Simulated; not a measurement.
Single-point calculation, with input and output: Zn30B2S32

- system: Zn30B2S32 (defect cell, 64 atoms in the cell)
- method: DFT, r2SCAN, PAW, plane waves

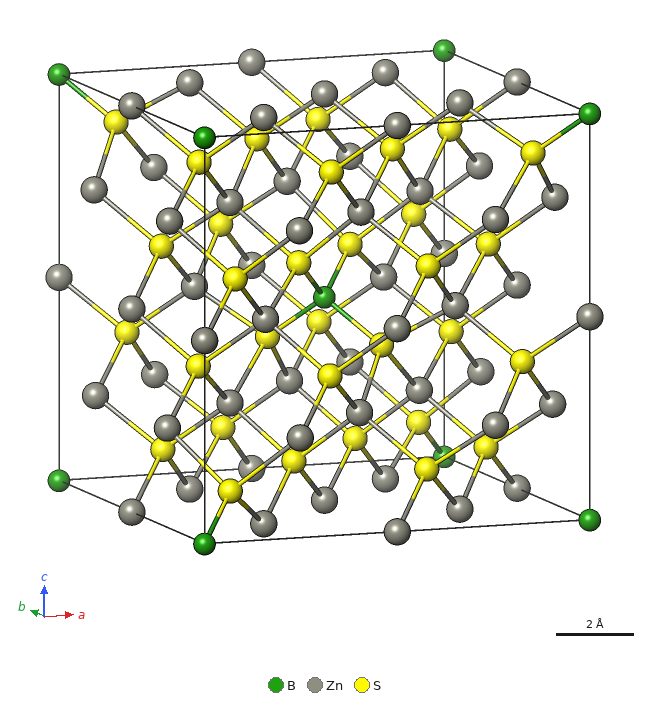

*The structure as given in the input (ball-and-stick view of the cell of the calculation, seen slightly off an axis). An atom can appear more than once, as a periodic image.*

Near neighbours in the periodic cell (some may lie outside the picture): B has 4 S at 1.99 Å; Zn has 4 S at 2.31 to 2.43 Å; S has 1 B at 1.99 Å and 3 Zn at 2.40 to 2.43 Å; S has 4 Zn at 2.31 to 2.35 Å.

Input
```yaml
crystal:
  lattice:
    - [10.712536, 0.000000, 0.000000]
    - [0.000000, 10.712536, 0.000000]
    - [0.000000, 0.000000, 10.712536]
  atoms:
    - { symbol: B, position: [0.999394, 0.999212, 0.998956] }
    - { symbol: B, position: [0.499398, 0.499228, 0.498915] }
    - { symbol: Zn, position: [0.999955, 0.999832, 0.499554] }
    - { symbol: Zn, position: [0.999980, 0.499810, 0.999602] }
    - { symbol: Zn, position: [0.000007, 0.499893, 0.499588] }
    - { symbol: Zn, position: [0.500013, 0.999800, 0.999591] }
    - { symbol: Zn, position: [0.500096, 0.999874, 0.499668] }
    - { symbol: Zn, position: [0.500076, 0.499879, 0.999567] }
    - { symbol: Zn, position: [0.246582, 0.246438, 0.995889] }
    - { symbol: Zn, position: [0.253946, 0.253791, 0.497573] }
    - { symbol: Zn, position: [0.246894, 0.755525, 0.001940] }
    - { symbol: Zn, position: [0.255597, 0.746822, 0.501846] }
    - { symbol: Zn, position: [0.755727, 0.246701, 0.001869] }
    - { symbol: Zn, position: [0.746951, 0.255465, 0.501863] }
    - { symbol: Zn, position: [0.753962, 0.753765, 0.997531] }
    - { symbol: Zn, position: [0.746668, 0.746476, 0.495844] }
    - { symbol: Zn, position: [0.246727, 0.996158, 0.246296] }
    - { symbol: Zn, position: [0.246929, 0.002242, 0.755186] }
    - { symbol: Zn, position: [0.253971, 0.497809, 0.253480] }
    - { symbol: Zn, position: [0.255610, 0.502139, 0.746552] }
    - { symbol: Zn, position: [0.755675, 0.002197, 0.246488] }
    - { symbol: Zn, position: [0.753914, 0.997850, 0.753518] }
    - { symbol: Zn, position: [0.746961, 0.502080, 0.255206] }
    - { symbol: Zn, position: [0.746633, 0.496102, 0.746174] }
    - { symbol: Zn, position: [0.996408, 0.246405, 0.246121] }
    - { symbol: Zn, position: [0.002373, 0.246754, 0.755186] }
    - { symbol: Zn, position: [0.002355, 0.755467, 0.246464] }
    - { symbol: Zn, position: [0.998028, 0.753756, 0.753488] }
    - { symbol: Zn, position: [0.498012, 0.253695, 0.253397] }
    - { symbol: Zn, position: [0.502290, 0.255497, 0.746567] }
    - { symbol: Zn, position: [0.502410, 0.746791, 0.255157] }
    - { symbol: Zn, position: [0.496214, 0.746512, 0.746256] }
    - { symbol: S, position: [0.106793, 0.106593, 0.106345] }
    - { symbol: S, position: [0.127394, 0.127230, 0.624086] }
    - { symbol: S, position: [0.127412, 0.624361, 0.126963] }
    - { symbol: S, position: [0.124569, 0.627261, 0.626991] }
    - { symbol: S, position: [0.624599, 0.127209, 0.126920] }
    - { symbol: S, position: [0.627452, 0.124434, 0.627021] }
    - { symbol: S, position: [0.627487, 0.627243, 0.124124] }
    - { symbol: S, position: [0.606842, 0.606696, 0.606393] }
    - { symbol: S, position: [0.372045, 0.371844, 0.123403] }
    - { symbol: S, position: [0.392608, 0.392422, 0.606941] }
    - { symbol: S, position: [0.377134, 0.872786, 0.127610] }
    - { symbol: S, position: [0.372936, 0.877008, 0.627577] }
    - { symbol: S, position: [0.872974, 0.376913, 0.127600] }
    - { symbol: S, position: [0.877169, 0.372771, 0.627581] }
    - { symbol: S, position: [0.892644, 0.892500, 0.106886] }
    - { symbol: S, position: [0.872030, 0.871872, 0.623466] }
    - { symbol: S, position: [0.372074, 0.123718, 0.371620] }
    - { symbol: S, position: [0.377142, 0.127852, 0.872551] }
    - { symbol: S, position: [0.392636, 0.607225, 0.392125] }
    - { symbol: S, position: [0.372921, 0.627860, 0.876760] }
    - { symbol: S, position: [0.872976, 0.127900, 0.376671] }
    - { symbol: S, position: [0.892681, 0.107153, 0.892223] }
    - { symbol: S, position: [0.877158, 0.627874, 0.372483] }
    - { symbol: S, position: [0.872038, 0.623703, 0.871575] }
    - { symbol: S, position: [0.123870, 0.371851, 0.371574] }
    - { symbol: S, position: [0.127999, 0.376945, 0.872540] }
    - { symbol: S, position: [0.127981, 0.872810, 0.376681] }
    - { symbol: S, position: [0.107357, 0.892504, 0.892211] }
    - { symbol: S, position: [0.607368, 0.392414, 0.392147] }
    - { symbol: S, position: [0.628074, 0.372754, 0.876742] }
    - { symbol: S, position: [0.628053, 0.877018, 0.372500] }
    - { symbol: S, position: [0.623891, 0.871853, 0.871587] }
  symmetry: { detect: false }
kpoints:
  mp_grid: { grid: [1, 1, 1], shift: [0.25, 0.25, 0.25] }
hamiltonian:
  xc: r2scan
scf:
  occupations: { method: fermi_dirac, width: 0.01 }
output:
  forces: true
  eigenvalues: true
  populations: true
  eigenstates: { kpoints: [[0.25, 0.25, 0.25]], e_range: [-6.0, 6.0], localisation: true }
```

Launch command:
```bash
dft run in.yaml --threads 4 --pin off --max-ram 42750MiB --runs-dir r --events-out ev --progress --plain --backend cuda --devices 0, --max-vram 37GiB
```

The program's output
```
Pseudopotentials: kind: paw
Functional definition: r2SCAN
  parameter k0 = 0.174
  parameter k1 = 0.065
  parameter a1 = 4.9479
  exchange = r2scan_x(k0 = k0, k1 = k1, a1 = a1)
  correlation = r2scan_c
Crystal: 64 atoms, lattice volume = 1229.354 Å³
Basis set: ecut = 500 eV, 31343 PW (Γ), exchange–correlation on 320×320×320 points (64 copies of the dense FFT grid, shifted against one another)
Bands: 343, of which v1, the nominal top of the filled ones, is band 279 counted from 1 (278 counted from 0)
Symmetry: 1 space group operations
k-points: 1
Non-local potential: B, projectors of the file, l = 0: 2, l = 1: 2, l = 2: 1
Non-local potential: Zn, projectors of the file, l = 0: 2, l = 1: 2, l = 2: 3, l = 3: 1
Non-local potential: S, projectors of the file, l = 0: 2, l = 1: 2, l = 2: 2
PAW form: soft (Blöchl's): semilocal exchange-correlation on the pseudo side does not see the compensation charge
PAW frozen core: B, regenerated for the run's functional (the file was generated under x = pbe(κ = 0.804, μ = 0.2195149727645171), c = pbe(β = 0.06672455060314922))
PAW frozen core: Zn, regenerated for the run's functional (the file was generated under x = pbe(κ = 0.804, μ = 0.2195149727645171), c = pbe(β = 0.06672455060314922))
PAW frozen core: S, regenerated for the run's functional (the file was generated under x = pbe(κ = 0.804, μ = 0.2195149727645171), c = pbe(β = 0.06672455060314922))
PAW one-centre angular grid: B, 302 points (default); XC on 160 Gauss nodes
PAW one-centre angular grid: Zn, 590 points (default); XC on 261 of its mesh's 2673 points in the sphere
PAW one-centre angular grid: S, 302 points (default); XC on 160 Gauss nodes
Initial density: superposition of atomic densities (neutral atoms: chi_scale 0, normalization atom), corrected by the library's trained network
Initial wavefunctions: pseudopotential atomic-orbital guess
Functional: x = r2scan, c = r2scan; τ floored in thin density (d = 2e-4 eV/Å³)
SCF iter   1: F=—  HF=-129124.183343 eV  |F-HF|=—  |Δ(HF+E_count)|=         —  Δρ=1.49e-2  dr2=1.59e0  dr2_τ=3.06e-1  ethr=1.77e-3  ⟨swp⟩=6.0  Hψ=1456  notcnv=0  defer=20
preconditioner: auto → Resta (q_TF=auto, 2.392 Å⁻¹)  ε∞=5.9  [insulator: Δε(μ)=0.262 eV  Ē_g=11.349 eV  σ=0.010 eV  W_gap=1.00  n_scr=256 (ndim 8)  ℏωp=25.0 eV  f_vac=0.019  D(μ)=0.00/eV (n_scr^D=0)  ε∞_Penn≈5.9]
SCF iter   2: F=—  HF=-129124.175270 eV  |F-HF|=—  |Δ(HF+E_count)|=   8.07e-3  Δρ=2.45e-3  dr2=8.65e-2  dr2_τ=8.55e-3  ethr=2.86e-4  ⟨swp⟩=3.0  Hψ=660  notcnv=0  defer=55
SCF iter   3: F=—  HF=-129124.118384 eV  |F-HF|=—  |Δ(HF+E_count)|=   5.69e-2  Δρ=3.14e-3  dr2=8.01e-2  dr2_τ=5.57e-4  ethr=1.55e-5  ⟨swp⟩=3.0  Hψ=546  notcnv=0  defer=55
SCF iter   4: F=—  HF=-129124.110424 eV  |F-HF|=—  |Δ(HF+E_count)|=   7.96e-3  Δρ=7.96e-4  dr2=8.67e-3  dr2_τ=1.53e-4  ethr=1.44e-5  ⟨swp⟩=3.0  Hψ=544  notcnv=0  defer=55
SCF iter   5: F=—  HF=-129124.110480 eV  |F-HF|=—  |Δ(HF+E_count)|=   5.57e-5  Δρ=1.87e-4  dr2=8.60e-4  dr2_τ=1.00e-5  ethr=1.55e-6  ⟨swp⟩=3.0  Hψ=575  notcnv=0  defer=55
SCF iter   6: F=—  HF=-129124.109398 eV  |F-HF|=—  |Δ(HF+E_count)|=   1.08e-3  Δρ=8.00e-5  dr2=6.62e-5  dr2_τ=5.55e-7  ethr=1.54e-7  ⟨swp⟩=2.0  Hψ=534  notcnv=0  defer=55
SCF iter   7: F=—  HF=-129124.109850 eV  |F-HF|=—  |Δ(HF+E_count)|=   4.52e-4  Δρ=4.59e-5  dr2=1.68e-5  dr2_τ=1.94e-7  ethr=1.19e-8  ⟨swp⟩=2.0  Hψ=590  notcnv=0  defer=55
SCF iter   8: F=—  HF=-129124.109847 eV  |F-HF|=—  |Δ(HF+E_count)|=   2.94e-6  Δρ=1.01e-5  dr2=1.30e-6  dr2_τ=2.23e-8  ethr=3.01e-9  ⟨swp⟩=2.0  Hψ=533  notcnv=0  defer=55
SCF iter   9: F=—  HF=-129124.109847 eV  |F-HF|=—  |Δ(HF+E_count)|=   2.07e-7  Δρ=2.85e-6  dr2=2.09e-7  dr2_τ=4.86e-9  ethr=2.32e-10  ⟨swp⟩=2.0  Hψ=535  notcnv=0  defer=55
SCF iter  10: F=-129124.109847 eV  HF=-129124.109847 eV  |F-HF|=1.59e-8  |Δ(HF+E_count)|=   1.32e-8  Δρ=1.28e-6  dr2=3.89e-8  dr2_τ=8.44e-10  ethr=1.79e-11  ⟨swp⟩=14.0  Hψ=2216  notcnv=0
SCF 1 converged in 10 iterations: F = -129124.109847 eV  dr2 = 3.89e-8
  greatest PAW one-centre occupation: 0.984 electrons in one spin orbital (limit 2), on the Zn atom at site 16 (counted from 0), in its partial waves of l = 2
```

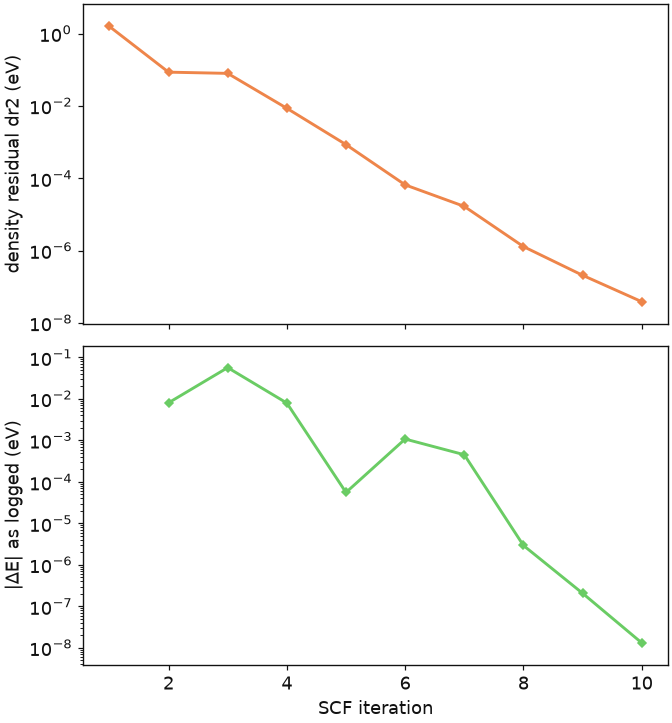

*Convergence of the self-consistent field: density residual dr2 and size of the energy change against the SCF iteration.*

The residual falls at every step.

```
NSCF: frozen V_eff on 1 k-points
SCF converged after 10 iterations
Free energy (F): -129124.109847 eV
Harris-Foulkes:  -129124.109847 eV  (|F-HF|=1.59e-8)
Internal energy: -129124.109846 eV  (E = F + TS)
E sigma→0 (E₀):  -129124.109846 eV
Entropy (-TS):   -0.000001 eV (-0.000 meV/atom)
Fermi energy:    9.059577 eV
--- Per-component energies (eV) ---
  E_band       = -20.456196
  E_kinetic    = 7425.222119
  E_local      = -61681.414887  (includes V_loc(G=0)·N_el)
  E_nonlocal   = 19477.124991
  E_hartree    = 25863.555376
  E_xc         = -6715.401552
  E_vxc        = -4712.575682  (∫ρ·V_xc dr)
  E_paw        = -75171.721201  (= ΣΔE_a)
  E_vpaw       = -12488.925433  (= ΣTr[D̂ρ^β])
  E_aug_tail   = -0.001709  (compensation charges beyond the density's cutoff)
  E_vtau       = 232.994653  (kinetic-family band-sum trace: ∫τ·v_τ [+ j·A + Jᵃ·Aᵃ] dr)
  E_ewald      = -38312.445002
  E_core_change = -9.027982  (= ΣΔE_core)
  E_smearing   = -0.000001  (= −TS)
  E_closure    = 0.000000  (closes the sum)
  Σ components = -129124.109847   (vs F -129124.109847, Δ=0.00e0)
--- Forces (eV/Å), atoms counted from 1 ---
  atom   1  B     -0.03740875    -0.03805019    -0.03799985
  atom   2  B     -0.03705068    -0.03674344    -0.03523525
  atom   3  Zn    -0.00779837    -0.00696949    -0.02693466
  atom   4  Zn    -0.00812004    -0.02638728    -0.00940439
  atom   5  Zn    -0.02652674    -0.01014343    -0.00941197
  atom   6  Zn    -0.02768836    -0.00734787    -0.00935036
  atom   7  Zn    -0.00940835    -0.02800477    -0.01113796
  atom   8  Zn    -0.00920313    -0.00958889    -0.02671571
  atom   9  Zn     0.00708677     0.00498279    -0.00847970
  atom  10  Zn     0.01136238     0.01178956     0.02080254
  atom  11  Zn     0.00944147     0.02268070    -0.05753846
  atom  12  Zn     0.02723075     0.00668256    -0.05538968
  atom  13  Zn     0.02294246     0.01098256    -0.05564591
  atom  14  Zn     0.00921152     0.02650592    -0.05585514
  atom  15  Zn     0.01271353     0.01206358     0.02212093
  atom  16  Zn     0.00345574     0.00558702    -0.00737149
  atom  17  Zn     0.00147713    -0.00882418     0.00197232
  atom  18  Zn     0.00946986    -0.05840160     0.02530527
  atom  19  Zn     0.01133162     0.02152204     0.01292727
  atom  20  Zn     0.02663625    -0.05632472     0.00731876
  atom  21  Zn     0.02458550    -0.05676069     0.00957926
  atom  22  Zn     0.01445959     0.02096631     0.01186354
  atom  23  Zn     0.00928572    -0.05465395     0.02572051
  atom  24  Zn     0.00462662    -0.00672407     0.00527405
  atom  25  Zn    -0.01017278     0.00628190     0.00731385
  atom  26  Zn    -0.05797757     0.00863037     0.02478248
  atom  27  Zn    -0.05702781     0.02474746     0.00792610
  atom  28  Zn     0.02039875     0.01355570     0.01370018
  atom  29  Zn     0.02198097     0.01419616     0.01437862
  atom  30  Zn    -0.05488223     0.02465485     0.00739251
  atom  31  Zn    -0.05804468     0.00837685     0.02641537
  atom  32  Zn    -0.00576017     0.00259008     0.00253043
  atom  33  S      0.03770722     0.03236012     0.03600442
  atom  34  S      0.00001926     0.00051334     0.00832276
  atom  35  S     -0.00036300     0.00977612     0.00021352
  atom  36  S      0.01145053    -0.00060178    -0.00141289
  atom  37  S      0.00792671    -0.00003015     0.00053936
  atom  38  S     -0.00128899     0.01008225     0.00078577
  atom  39  S     -0.00035364    -0.00017931     0.00874302
  atom  40  S      0.02473760     0.02563386     0.02714488
  atom  41  S     -0.00148718    -0.00100806     0.01989581
  atom  42  S     -0.02245960    -0.01890682     0.05872691
  atom  43  S     -0.00003541     0.01117970    -0.00271500
  atom  44  S      0.01034110    -0.00229396    -0.00260739
  atom  45  S      0.01120713    -0.00020717    -0.00373895
  atom  46  S     -0.00238838     0.01139263    -0.00354530
  atom  47  S     -0.02714560    -0.03098675     0.06248522
  atom  48  S     -0.00188208    -0.00168734     0.01953994
  atom  49  S     -0.00021901     0.02088773     0.00007328
  atom  50  S     -0.00174495    -0.00369856     0.01146236
  atom  51  S     -0.02423115     0.05899034    -0.02081945
  atom  52  S      0.01117413    -0.00238938    -0.00284359
  atom  53  S      0.01134266    -0.00492749    -0.00095048
  atom  54  S     -0.02853193     0.06186780    -0.03200307
  atom  55  S     -0.00250440    -0.00443797     0.01104277
  atom  56  S     -0.00042983     0.01892461    -0.00117090
  atom  57  S      0.02154419     0.00022575    -0.00074551
  atom  58  S     -0.00304325    -0.00014013     0.01108394
  atom  59  S     -0.00188211     0.01139657    -0.00135286
  atom  60  S      0.06109895    -0.02949037    -0.02917511
  atom  61  S      0.05841452    -0.02316277    -0.02322137
  atom  62  S     -0.00338117     0.01241382    -0.00310703
  atom  63  S     -0.00248452    -0.00234882     0.01279042
  atom  64  S      0.01819951    -0.00112909    -0.00044718
  max |Σ_I F_I| component: 1.48e-4 eV/Å
--- Band table (eV) ---
  k-point 0: bands = ["-8.7932", "-8.7702", "-7.7898", "-7.6746", "-7.6745", "-7.4628", "-7.4627", "-7.4517", "-7.3693", "-7.3418", ... 133 levels left out ..., "-0.3002", "-0.2894", "-0.2815", "-0.2814", "-0.2761", "-0.2761", "-0.2746", "-0.2675", "-0.2674", "-0.2625", "-0.2602", "-0.2585", "-0.2585", "-0.2547", "-0.2547", "-0.2470", "-0.2420", "-0.2385", "-0.2364", "-0.2364", "-0.2358", "-0.2357", "-0.2188", "-0.2188", "-0.2153", "-0.2150", "-0.2140", "-0.2140", "-0.1714",
      "-0.1612", "-0.1574", "-0.1574", "-0.0729", "-0.0728", "-0.0682", "-0.0682", "-0.0203", "0.0116", "0.0116", "0.0352", "0.0947", "0.3669", "0.3670", "0.6062", "0.6325", "0.7474", "0.7475", "0.9529", "0.9530", "0.9910", "1.0072", "1.0073", "1.0395", "1.0396", "1.1241", "1.2313", "1.2315", "1.2316", "1.3366", "1.3368", "1.5285", "1.5326", "1.8737", "1.8738", "1.8987", "1.8987", "1.9885", "2.1666", "2.1825",
      "2.1826", "2.2404", "2.5200", "2.5200", "2.5364", "2.5365", "2.8155", "2.8407", "2.8671", "2.8673", "2.9299", "3.0675", "3.0676", "3.1258", "3.1258", "3.2502", "3.2804", "3.2978", "3.2980", "3.3927", "3.3929", "3.4721", "3.4977", "3.4978", "3.5489", "3.5496", "3.5497", "3.6312", "3.7162", "3.7262", "3.7556", "3.7556", "3.9484", "3.9485", "3.9975", "3.9976", "4.0045", "4.1051", "4.1059", "4.1595",
      "4.1595", "4.2461", "4.2462", "4.3357", "4.3359", "4.3503", "4.3985", "4.3986", "4.4152", "4.4154", "4.4832", "4.5408", "4.5714", "4.6920", "4.6920", "4.7030", "4.9032", "4.9033", "4.9147", "4.9562", "4.9563", "4.9841", "4.9842", "5.2018", "5.4552", "5.4552", "8.9303", "9.1889", "9.4420", "9.4697", "9.4700", "9.6169", "9.6809", "9.6814", "9.8245", "9.9511", "10.1320", "10.1322", "10.1946", "10.1948",
      "10.2598", "10.3791", "10.3999", "10.4001", "10.4509", "10.4510", "10.4642", "10.4643", "10.5133", "10.6260", "10.6811", "10.6812", "10.8586", "10.9325", "10.9327", "10.9389", "10.9390", "11.0212", "11.0215", "11.0852", "11.1046", "11.1049", "11.1376", "11.1446", "11.2914", "11.5859", "11.5861", "11.6044", "11.6045", "11.7393", "11.7831", "11.9054", "11.9577", "11.9579", "11.9847", "11.9849", "12.0366", "12.1350", "12.1351", "12.2091",
      "12.3950", "12.4233", "12.4234", "12.4281", "12.4282", "12.4335", "12.5595", "12.5597", "12.5856", "12.5858", "12.8607"]
--- Löwdin populations: 64 sites ---
  site symbol       q [e]
     0      B      3.1978
     1      B      3.1974
     2     Zn     10.7223
     3     Zn     10.7223
     4     Zn     10.7223
     5     Zn     10.7223
     6     Zn     10.7223
     7     Zn     10.7224
     8     Zn     10.7113
     9     Zn     10.7103
    10     Zn     10.7297
    11     Zn     10.7298
    12     Zn     10.7296
    13     Zn     10.7297
    14     Zn     10.7102
    15     Zn     10.7113
    16     Zn     10.7114
    17     Zn     10.7297
    18     Zn     10.7103
    19     Zn     10.7298
    20     Zn     10.7296
    21     Zn     10.7102
    22     Zn     10.7298
    23     Zn     10.7113
    24     Zn     10.7112
    25     Zn     10.7297
    26     Zn     10.7297
    27     Zn     10.7103
    28     Zn     10.7103
    29     Zn     10.7298
    30     Zn     10.7297
    31     Zn     10.7113
    32      S      6.6213
    33      S      7.1215
    34      S      7.1216
    35      S      7.1215
    36      S      7.1216
    37      S      7.1215
    38      S      7.1215
    39      S      6.6218
    40      S      7.1202
    41      S      6.6239
    42      S      7.1170
    43      S      7.1170
    44      S      7.1170
    45      S      7.1170
    46      S      6.6233
    47      S      7.1203
    48      S      7.1202
    49      S      7.1170
    50      S      6.6237
    51      S      7.1170
    52      S      7.1170
    53      S      6.6233
    54      S      7.1170
    55      S      7.1203
    56      S      7.1202
    57      S      7.1170
    58      S      7.1170
    59      S      6.6233
    60      S      6.6237
    61      S      7.1170
    62      S      7.1170
    63      S      7.1203
  spilling = 0.011014 (of n_electrons = 558.000000)
```

Summary

```csv
quantity,value
outcome,converged
electrons treated,558
free energy,−129124.1098 eV
Fermi energy,9.060 eV
largest force (length of the vector),0.075 eV/Å
hardware,"1 × NVIDIA H100 80GB HBM3, 4 threads of AMD EPYC, 45 GiB of memory available, shared host"
wall time,6.2 s (CPU time 14 s)
peak memory,3.1 GiB
```

The k-point mesh is coarse for a cell of this size, so the results may not be converged.
